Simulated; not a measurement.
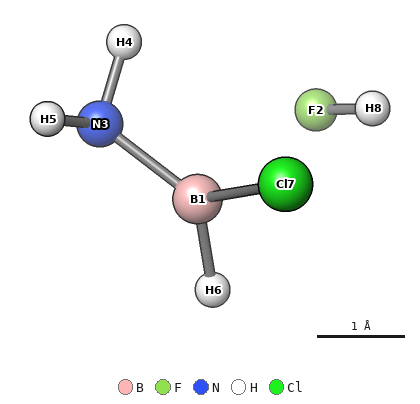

The starting structure (ball-and-stick view, seen at a tilt; atoms are numbered from 1 in the order of the input).

Molecular dynamics, with input and output: BNH₄ClF (part 1 of 3)

BNH₄ClF, computed with RKS PBE0/6-31G*.

It belongs to a series of runs on one base structure; here: dynamics from the highest image of the converged band. Figures and captions count atoms from 1; the log counts them from 0 in places.

Input file
```yaml
crystal:
  periodic: [false, false, false]
  atoms:
    - { symbol: B, position_ang: [0.055156, 0.576606, -0.313119] }
    - { symbol: F, position_ang: [0.070065, -0.359223, 1.551411] }
    - { symbol: "N", position_ang: [1.177461, -0.137859, -0.880087] }
    - { symbol: H, position_ang: [1.830066, -0.461295, -0.172592] }
    - { symbol: H, position_ang: [1.708144, 0.444979, -1.522429] }
    - { symbol: H, position_ang: [-1.089975, 0.333344, -0.538231] }
    - { symbol: Cl, position_ang: [0.273026, 2.261083, 0.405193] }
    - { symbol: H, position_ang: [0.037658, 0.456664, 2.021454] }
basis:
  gaussian: { orbitals: "6-31G*" }
hamiltonian:
  xc: pbe0
md:
  timestep: 0.5
  n_steps: 200
  ensemble: nve
  temperature: 300.0
  initial_velocities: maxwell_boltzmann
  seed: 4285
```

Launch command:
```bash
dft run input.yaml --threads 1 --pin off --max-ram 2048MiB --backend cpu --events-out ev --progress --plain --runs-dir out
```

What the program printed
```
Engine: dft, x86_64-unknown-linux-gnu
Functional definition: PBE0
  parameter a = 0.25
  parameter kappa = 0.804
  parameter beta = 0.06672455060314922
  exchange = (1 - a)*pbe_x(kappa = kappa, mu = beta*pi^2/3) + a*exact_x
  correlation = pbe_c(beta = beta)
790 factors; integrals over basis functions are off by at most 3.3e-4 eV
mean field evaluation 1: about -17457.2324 eV, gradient 5.1e1 eV
mean field evaluation 2: about -17454.0735 eV, gradient 6.3e1 eV
mean field evaluation 4: about -17461.9326 eV, gradient 1.4e0 eV
mean field evaluation 8: about -17461.9535 eV, gradient 2.1e-2 eV
mean field -17461.95351908 eV, -641.7149556888 hartree, gradient 3.9e-5 eV, S^2 0.000000; 0 other end points of the search recorded, 0 dependent functions left out
the calculation of the forces begins
reference -17461.95353703 eV, -641.7149563487 hartree; 21, 21 occupied and 51, 51 virtual orbitals, 790 factors
md step     0: t =     0.00 fs  T =   300.0 K  F+E_penalty+E_count = -17461.95351908 eV  E_kin = 0.232668 eV  conserved = -17461.72085108 eV  (24 SCF iters)
these checks for a lower state are left out or cut short: starts, cluster_reference, orbital_swaps, neighbouring_geometries, increment
790 factors; integrals over basis functions are off by at most 3.4e-4 eV
mean field evaluation 16: about -17461.9288 eV, gradient 3.5e-3 eV
mean field -17461.94456944 eV, -641.7146267957 hartree, gradient 8.9e-5 eV, S^2 0.000000; 0 other end points of the search recorded, 0 dependent functions left out
the calculation of the forces begins
reference -17461.94458738 eV, -641.7146274549 hartree; 21, 21 occupied and 51, 51 virtual orbitals, 790 factors
md step     1: t =     0.50 fs  T =   288.8 K  F+E_penalty+E_count = -17461.94456944 eV  E_kin = 0.223998 eV  conserved = -17461.72057160 eV  (25 SCF iters)
[... from here on the SCF iterations and repeated set-up lines of each step are left out, up to the last step ...]
md step     2: t =     1.00 fs  T =   260.0 K  F+E_penalty+E_count = -17461.92163637 eV  E_kin = 0.201648 eV  conserved = -17461.71998837 eV  (25 SCF iters)
md step     3: t =     1.50 fs  T =   224.8 K  F+E_penalty+E_count = -17461.89369941 eV  E_kin = 0.174332 eV  conserved = -17461.71936755 eV  (28 SCF iters)
md step     4: t =     2.00 fs  T =   195.5 K  F+E_penalty+E_count = -17461.87050796 eV  E_kin = 0.151590 eV  conserved = -17461.71891832 eV  (28 SCF iters)
md step     5: t =     2.50 fs  T =   181.1 K  F+E_penalty+E_count = -17461.85920328 eV  E_kin = 0.140444 eV  conserved = -17461.71875955 eV  (23 SCF iters)
md step     6: t =     3.00 fs  T =   184.9 K  F+E_penalty+E_count = -17461.86234228 eV  E_kin = 0.143421 eV  conserved = -17461.71892154 eV  (23 SCF iters)
md step     7: t =     3.50 fs  T =   203.8 K  F+E_penalty+E_count = -17461.87737815 eV  E_kin = 0.158026 eV  conserved = -17461.71935194 eV  (30 SCF iters)
md step     8: t =     4.00 fs  T =   229.0 K  F+E_penalty+E_count = -17461.89753054 eV  E_kin = 0.177614 eV  conserved = -17461.71991639 eV  (29 SCF iters)
md step     9: t =     4.50 fs  T =   249.6 K  F+E_penalty+E_count = -17461.91399422 eV  E_kin = 0.193585 eV  conserved = -17461.72040947 eV  (29 SCF iters)
md step    10: t =     5.00 fs  T =   256.1 K  F+E_penalty+E_count = -17461.91921815 eV  E_kin = 0.198610 eV  conserved = -17461.72060797 eV  (28 SCF iters)
md step    11: t =     5.50 fs  T =   244.9 K  F+E_penalty+E_count = -17461.91033729 eV  E_kin = 0.189957 eV  conserved = -17461.72038031 eV  (29 SCF iters)
md step    12: t =     6.00 fs  T =   220.8 K  F+E_penalty+E_count = -17461.89105520 eV  E_kin = 0.171250 eV  conserved = -17461.71980526 eV  (26 SCF iters)
md step    13: t =     6.50 fs  T =   194.8 K  F+E_penalty+E_count = -17461.87029540 eV  E_kin = 0.151115 eV  conserved = -17461.71918002 eV  (26 SCF iters)
md step    14: t =     7.00 fs  T =   178.9 K  F+E_penalty+E_count = -17461.85763830 eV  E_kin = 0.138786 eV  conserved = -17461.71885217 eV  (25 SCF iters)
md step    15: t =     7.50 fs  T =   179.4 K  F+E_penalty+E_count = -17461.85808881 eV  E_kin = 0.139103 eV  conserved = -17461.71898609 eV  (27 SCF iters)
md step    16: t =     8.00 fs  T =   193.6 K  F+E_penalty+E_count = -17461.86960887 eV  E_kin = 0.150147 eV  conserved = -17461.71946172 eV  (26 SCF iters)
md step    17: t =     8.50 fs  T =   212.6 K  F+E_penalty+E_count = -17461.88490203 eV  E_kin = 0.164922 eV  conserved = -17461.71998038 eV  (26 SCF iters)
md step    18: t =     9.00 fs  T =   226.5 K  F+E_penalty+E_count = -17461.89591186 eV  E_kin = 0.175642 eV  conserved = -17461.72027003 eV  (27 SCF iters)
md step    19: t =     9.50 fs  T =   229.2 K  F+E_penalty+E_count = -17461.89799754 eV  E_kin = 0.177769 eV  conserved = -17461.72022875 eV  (26 SCF iters)
md step    20: t =    10.00 fs  T =   221.3 K  F+E_penalty+E_count = -17461.89160026 eV  E_kin = 0.171669 eV  conserved = -17461.71993102 eV  (29 SCF iters)
md step    21: t =    10.50 fs  T =   208.4 K  F+E_penalty+E_count = -17461.88120582 eV  E_kin = 0.161663 eV  conserved = -17461.71954235 eV  (29 SCF iters)
md step    22: t =    11.00 fs  T =   198.0 K  F+E_penalty+E_count = -17461.87282566 eV  E_kin = 0.153599 eV  conserved = -17461.71922664 eV  (29 SCF iters)
md step    23: t =    11.50 fs  T =   196.4 K  F+E_penalty+E_count = -17461.87141715 eV  E_kin = 0.152326 eV  conserved = -17461.71909160 eV  (29 SCF iters)
md step    24: t =    12.00 fs  T =   206.3 K  F+E_penalty+E_count = -17461.87914390 eV  E_kin = 0.159973 eV  conserved = -17461.71917042 eV  (27 SCF iters)
md step    25: t =    12.50 fs  T =   226.2 K  F+E_penalty+E_count = -17461.89483286 eV  E_kin = 0.175414 eV  conserved = -17461.71941879 eV  (26 SCF iters)
md step    26: t =    13.00 fs  T =   251.4 K  F+E_penalty+E_count = -17461.91467880 eV  E_kin = 0.194953 eV  conserved = -17461.71972602 eV  (26 SCF iters)
md step    27: t =    13.50 fs  T =   276.0 K  F+E_penalty+E_count = -17461.93399328 eV  E_kin = 0.214043 eV  conserved = -17461.71995076 eV  (26 SCF iters)
md step    28: t =    14.00 fs  T =   295.8 K  F+E_penalty+E_count = -17461.94938248 eV  E_kin = 0.229391 eV  conserved = -17461.71999194 eV  (26 SCF iters)
md step    29: t =    14.50 fs  T =   310.0 K  F+E_penalty+E_count = -17461.96025540 eV  E_kin = 0.240397 eV  conserved = -17461.71985859 eV  (26 SCF iters)
md step    30: t =    15.00 fs  T =   321.1 K  F+E_penalty+E_count = -17461.96866420 eV  E_kin = 0.249004 eV  conserved = -17461.71966016 eV  (26 SCF iters)
md step    31: t =    15.50 fs  T =   332.9 K  F+E_penalty+E_count = -17461.97767575 eV  E_kin = 0.258177 eV  conserved = -17461.71949873 eV  (26 SCF iters)
md step    32: t =    16.00 fs  T =   348.7 K  F+E_penalty+E_count = -17461.98981409 eV  E_kin = 0.270423 eV  conserved = -17461.71939135 eV  (26 SCF iters)
md step    33: t =    16.50 fs  T =   370.5 K  F+E_penalty+E_count = -17462.00666645 eV  E_kin = 0.287334 eV  conserved = -17461.71933258 eV  (26 SCF iters)
md step    34: t =    17.00 fs  T =   399.1 K  F+E_penalty+E_count = -17462.02887490 eV  E_kin = 0.309497 eV  conserved = -17461.71937788 eV  (26 SCF iters)
md step    35: t =    17.50 fs  T =   433.1 K  F+E_penalty+E_count = -17462.05544934 eV  E_kin = 0.335869 eV  conserved = -17461.71958068 eV  (26 SCF iters)
md step    36: t =    18.00 fs  T =   468.5 K  F+E_penalty+E_count = -17462.08320397 eV  E_kin = 0.363330 eV  conserved = -17461.71987425 eV  (26 SCF iters)
md step    37: t =    18.50 fs  T =   499.9 K  F+E_penalty+E_count = -17462.10782927 eV  E_kin = 0.387735 eV  conserved = -17461.72009381 eV  (26 SCF iters)
md step    38: t =    19.00 fs  T =   523.7 K  F+E_penalty+E_count = -17462.12627901 eV  E_kin = 0.406163 eV  conserved = -17461.72011623 eV  (26 SCF iters)
md step    39: t =    19.50 fs  T =   539.7 K  F+E_penalty+E_count = -17462.13854245 eV  E_kin = 0.418592 eV  conserved = -17461.71995030 eV  (26 SCF iters)
md step    40: t =    20.00 fs  T =   551.6 K  F+E_penalty+E_count = -17462.14750693 eV  E_kin = 0.427800 eV  conserved = -17461.71970699 eV  (26 SCF iters)
md step    41: t =    20.50 fs  T =   564.5 K  F+E_penalty+E_count = -17462.15729099 eV  E_kin = 0.437779 eV  conserved = -17461.71951206 eV  (26 SCF iters)
md step    42: t =    21.00 fs  T =   582.7 K  F+E_penalty+E_count = -17462.17132594 eV  E_kin = 0.451893 eV  conserved = -17461.71943280 eV  (26 SCF iters)
md step    43: t =    21.50 fs  T =   608.4 K  F+E_penalty+E_count = -17462.19130291 eV  E_kin = 0.471852 eV  conserved = -17461.71945094 eV  (26 SCF iters)
md step    44: t =    22.00 fs  T =   642.0 K  F+E_penalty+E_count = -17462.21740825 eV  E_kin = 0.497920 eV  conserved = -17461.71948810 eV  (26 SCF iters)
md step    45: t =    22.50 fs  T =   683.3 K  F+E_penalty+E_count = -17462.24942028 eV  E_kin = 0.529935 eV  conserved = -17461.71948504 eV  (26 SCF iters)
md step    46: t =    23.00 fs  T =   732.4 K  F+E_penalty+E_count = -17462.28747878 eV  E_kin = 0.567993 eV  conserved = -17461.71948563 eV  (26 SCF iters)
md step    47: t =    23.50 fs  T =   788.8 K  F+E_penalty+E_count = -17462.33136478 eV  E_kin = 0.611742 eV  conserved = -17461.71962270 eV  (26 SCF iters)
md step    48: t =    24.00 fs  T =   849.3 K  F+E_penalty+E_count = -17462.37861393 eV  E_kin = 0.658655 eV  conserved = -17461.71995893 eV  (26 SCF iters)
md step    49: t =    24.50 fs  T =   907.0 K  F+E_penalty+E_count = -17462.42377376 eV  E_kin = 0.703438 eV  conserved = -17461.72033610 eV  (25 SCF iters)
md step    50: t =    25.00 fs  T =   954.6 K  F+E_penalty+E_count = -17462.46084266 eV  E_kin = 0.740381 eV  conserved = -17461.72046120 eV  (26 SCF iters)
md step    51: t =    25.50 fs  T =   989.4 K  F+E_penalty+E_count = -17462.48756401 eV  E_kin = 0.767368 eV  conserved = -17461.72019561 eV  (26 SCF iters)
md step    52: t =    26.00 fs  T =  1015.7 K  F+E_penalty+E_count = -17462.50747598 eV  E_kin = 0.787748 eV  conserved = -17461.71972807 eV  (26 SCF iters)
md step    53: t =    26.50 fs  T =  1041.6 K  F+E_penalty+E_count = -17462.52726931 eV  E_kin = 0.807848 eV  conserved = -17461.71942100 eV  (26 SCF iters)
md step    54: t =    27.00 fs  T =  1072.9 K  F+E_penalty+E_count = -17462.55160404 eV  E_kin = 0.832116 eV  conserved = -17461.71948838 eV  (25 SCF iters)
md step    55: t =    27.50 fs  T =  1109.0 K  F+E_penalty+E_count = -17462.57994096 eV  E_kin = 0.860096 eV  conserved = -17461.71984528 eV  (26 SCF iters)
md step    56: t =    28.00 fs  T =  1144.1 K  F+E_penalty+E_count = -17462.60758927 eV  E_kin = 0.887338 eV  conserved = -17461.72025118 eV  (26 SCF iters)
md step    57: t =    28.50 fs  T =  1171.5 K  F+E_penalty+E_count = -17462.62909636 eV  E_kin = 0.908566 eV  conserved = -17461.72053017 eV  (26 SCF iters)
md step    58: t =    29.00 fs  T =  1186.5 K  F+E_penalty+E_count = -17462.64087346 eV  E_kin = 0.920228 eV  conserved = -17461.72064592 eV  (26 SCF iters)
md step    59: t =    29.50 fs  T =  1187.8 K  F+E_penalty+E_count = -17462.64185539 eV  E_kin = 0.921221 eV  conserved = -17461.72063392 eV  (26 SCF iters)
md step    60: t =    30.00 fs  T =  1176.6 K  F+E_penalty+E_count = -17462.63306725 eV  E_kin = 0.912557 eV  conserved = -17461.72051012 eV  (25 SCF iters)
md step    61: t =    30.50 fs  T =  1156.7 K  F+E_penalty+E_count = -17462.61736387 eV  E_kin = 0.897110 eV  conserved = -17461.72025435 eV  (26 SCF iters)
md step    62: t =    31.00 fs  T =  1134.2 K  F+E_penalty+E_count = -17462.59956046 eV  E_kin = 0.879675 eV  conserved = -17461.71988562 eV  (26 SCF iters)
md step    63: t =    31.50 fs  T =  1117.0 K  F+E_penalty+E_count = -17462.58588771 eV  E_kin = 0.866336 eV  conserved = -17461.71955132 eV  (26 SCF iters)
md step    64: t =    32.00 fs  T =  1111.6 K  F+E_penalty+E_count = -17462.58158130 eV  E_kin = 0.862083 eV  conserved = -17461.71949810 eV  (26 SCF iters)
md step    65: t =    32.50 fs  T =  1118.3 K  F+E_penalty+E_count = -17462.58720609 eV  E_kin = 0.867337 eV  conserved = -17461.71986958 eV  (26 SCF iters)
md step    66: t =    33.00 fs  T =  1129.7 K  F+E_penalty+E_count = -17462.59668874 eV  E_kin = 0.876178 eV  conserved = -17461.72051059 eV  (26 SCF iters)
md step    67: t =    33.50 fs  T =  1133.1 K  F+E_penalty+E_count = -17462.59978385 eV  E_kin = 0.878761 eV  conserved = -17461.72102295 eV  (26 SCF iters)
md step    68: t =    34.00 fs  T =  1118.0 K  F+E_penalty+E_count = -17462.58809432 eV  E_kin = 0.867047 eV  conserved = -17461.72104773 eV  (26 SCF iters)
md step    69: t =    34.50 fs  T =  1083.1 K  F+E_penalty+E_count = -17462.56049798 eV  E_kin = 0.839972 eV  conserved = -17461.72052562 eV  (26 SCF iters)
md step    70: t =    35.00 fs  T =  1037.1 K  F+E_penalty+E_count = -17462.52409399 eV  E_kin = 0.804346 eV  conserved = -17461.71974750 eV  (29 SCF iters)
md step    71: t =    35.50 fs  T =   993.8 K  F+E_penalty+E_count = -17462.48990758 eV  E_kin = 0.770745 eV  conserved = -17461.71916263 eV  (29 SCF iters)
md step    72: t =    36.00 fs  T =   963.4 K  F+E_penalty+E_count = -17462.46623464 eV  E_kin = 0.747168 eV  conserved = -17461.71906645 eV  (29 SCF iters)
md step    73: t =    36.50 fs  T =   947.4 K  F+E_penalty+E_count = -17462.45421778 eV  E_kin = 0.734798 eV  conserved = -17461.71942008 eV  (29 SCF iters)
md step    74: t =    37.00 fs  T =   939.1 K  F+E_penalty+E_count = -17462.44829870 eV  E_kin = 0.728345 eV  conserved = -17461.71995368 eV  (28 SCF iters)
md step    75: t =    37.50 fs  T =   928.1 K  F+E_penalty+E_count = -17462.44018199 eV  E_kin = 0.719787 eV  conserved = -17461.72039548 eV  (28 SCF iters)
md step    76: t =    38.00 fs  T =   905.7 K  F+E_penalty+E_count = -17462.42303256 eV  E_kin = 0.702441 eV  conserved = -17461.72059129 eV  (28 SCF iters)
md step    77: t =    38.50 fs  T =   868.5 K  F+E_penalty+E_count = -17462.39402362 eV  E_kin = 0.673542 eV  conserved = -17461.72048199 eV  (28 SCF iters)
md step    78: t =    39.00 fs  T =   819.1 K  F+E_penalty+E_count = -17462.35533279 eV  E_kin = 0.635262 eV  conserved = -17461.72007105 eV  (28 SCF iters)
md step    79: t =    39.50 fs  T =   766.5 K  F+E_penalty+E_count = -17462.31394292 eV  E_kin = 0.594478 eV  conserved = -17461.71946488 eV  (25 SCF iters)
md step    80: t =    40.00 fs  T =   723.1 K  F+E_penalty+E_count = -17462.27972139 eV  E_kin = 0.560800 eV  conserved = -17461.71892091 eV  (28 SCF iters)
md step    81: t =    40.50 fs  T =   699.5 K  F+E_penalty+E_count = -17462.26128658 eV  E_kin = 0.542525 eV  conserved = -17461.71876207 eV  (28 SCF iters)
md step    82: t =    41.00 fs  T =   698.8 K  F+E_penalty+E_count = -17462.26111258 eV  E_kin = 0.541967 eV  conserved = -17461.71914538 eV  (28 SCF iters)
md step    83: t =    41.50 fs  T =   713.5 K  F+E_penalty+E_count = -17462.27325415 eV  E_kin = 0.553349 eV  conserved = -17461.71990523 eV  (29 SCF iters)
md step    84: t =    42.00 fs  T =   728.8 K  F+E_penalty+E_count = -17462.28590326 eV  E_kin = 0.565247 eV  conserved = -17461.72065578 eV  (28 SCF iters)
md step    85: t =    42.50 fs  T =   730.1 K  F+E_penalty+E_count = -17462.28730148 eV  E_kin = 0.566267 eV  conserved = -17461.72103453 eV  (29 SCF iters)
md step    86: t =    43.00 fs  T =   709.8 K  F+E_penalty+E_count = -17462.27139221 eV  E_kin = 0.550519 eV  conserved = -17461.72087324 eV  (29 SCF iters)
md step    87: t =    43.50 fs  T =   670.8 K  F+E_penalty+E_count = -17462.24049445 eV  E_kin = 0.520244 eV  conserved = -17461.72025032 eV  (29 SCF iters)
md step    88: t =    44.00 fs  T =   624.8 K  F+E_penalty+E_count = -17462.20405296 eV  E_kin = 0.484583 eV  conserved = -17461.71946949 eV  (30 SCF iters)
md step    89: t =    44.50 fs  T =   586.6 K  F+E_penalty+E_count = -17462.17389431 eV  E_kin = 0.454963 eV  conserved = -17461.71893090 eV  (30 SCF iters)
md step    90: t =    45.00 fs  T =   566.3 K  F+E_penalty+E_count = -17462.15810749 eV  E_kin = 0.439209 eV  conserved = -17461.71889893 eV  (30 SCF iters)
md step    91: t =    45.50 fs  T =   564.4 K  F+E_penalty+E_count = -17462.15703603 eV  E_kin = 0.437698 eV  conserved = -17461.71933814 eV  (30 SCF iters)
md step    92: t =    46.00 fs  T =   572.2 K  F+E_penalty+E_count = -17462.16377064 eV  E_kin = 0.443797 eV  conserved = -17461.71997322 eV  (30 SCF iters)
md step    93: t =    46.50 fs  T =   577.4 K  F+E_penalty+E_count = -17462.16832699 eV  E_kin = 0.447845 eV  conserved = -17461.72048186 eV  (30 SCF iters)
md step    94: t =    47.00 fs  T =   570.0 K  F+E_penalty+E_count = -17462.16269598 eV  E_kin = 0.442062 eV  conserved = -17461.72063389 eV  (30 SCF iters)
md step    95: t =    47.50 fs  T =   546.9 K  F+E_penalty+E_count = -17462.14452273 eV  E_kin = 0.424173 eV  conserved = -17461.72034943 eV  (30 SCF iters)
md step    96: t =    48.00 fs  T =   513.9 K  F+E_penalty+E_count = -17462.11831932 eV  E_kin = 0.398576 eV  conserved = -17461.71974317 eV  (30 SCF iters)
md step    97: t =    48.50 fs  T =   482.8 K  F+E_penalty+E_count = -17462.09355250 eV  E_kin = 0.374432 eV  conserved = -17461.71912069 eV  (26 SCF iters)
md step    98: t =    49.00 fs  T =   465.5 K  F+E_penalty+E_count = -17462.07987263 eV  E_kin = 0.361047 eV  conserved = -17461.71882517 eV  (30 SCF iters)
md step    99: t =    49.50 fs  T =   467.9 K  F+E_penalty+E_count = -17462.08190344 eV  E_kin = 0.362909 eV  conserved = -17461.71899403 eV  (30 SCF iters)
md step   100: t =    50.00 fs  T =   487.0 K  F+E_penalty+E_count = -17462.09713165 eV  E_kin = 0.377660 eV  conserved = -17461.71947121 eV  (30 SCF iters)
md step   101: t =    50.50 fs  T =   513.4 K  F+E_penalty+E_count = -17462.11815976 eV  E_kin = 0.398190 eV  conserved = -17461.71996995 eV  (30 SCF iters)
md step   102: t =    51.00 fs  T =   537.4 K  F+E_penalty+E_count = -17462.13704209 eV  E_kin = 0.416762 eV  conserved = -17461.72027978 eV  (26 SCF iters)
md step   103: t =    51.50 fs  T =   552.3 K  F+E_penalty+E_count = -17462.14866354 eV  E_kin = 0.428339 eV  conserved = -17461.72032447 eV  (26 SCF iters)
md step   104: t =    52.00 fs  T =   557.0 K  F+E_penalty+E_count = -17462.15210335 eV  E_kin = 0.431989 eV  conserved = -17461.72011476 eV  (26 SCF iters)
md step   105: t =    52.50 fs  T =   555.4 K  F+E_penalty+E_count = -17462.15050502 eV  E_kin = 0.430781 eV  conserved = -17461.71972414 eV  (26 SCF iters)
md step   106: t =    53.00 fs  T =   555.1 K  F+E_penalty+E_count = -17462.14982740 eV  E_kin = 0.430518 eV  conserved = -17461.71930911 eV  (26 SCF iters)
md step   107: t =    53.50 fs  T =   563.8 K  F+E_penalty+E_count = -17462.15633237 eV  E_kin = 0.437243 eV  conserved = -17461.71908898 eV  (26 SCF iters)
```

The PBE0/6-31G* dynamics run behind this (8 atoms in its input) took 4.9 min (wall time) on one thread of Intel Xeon 6975P-C (Granite Rapids), with a peak memory of 0.15 GiB. The host was shared with other jobs. The program was a development build.
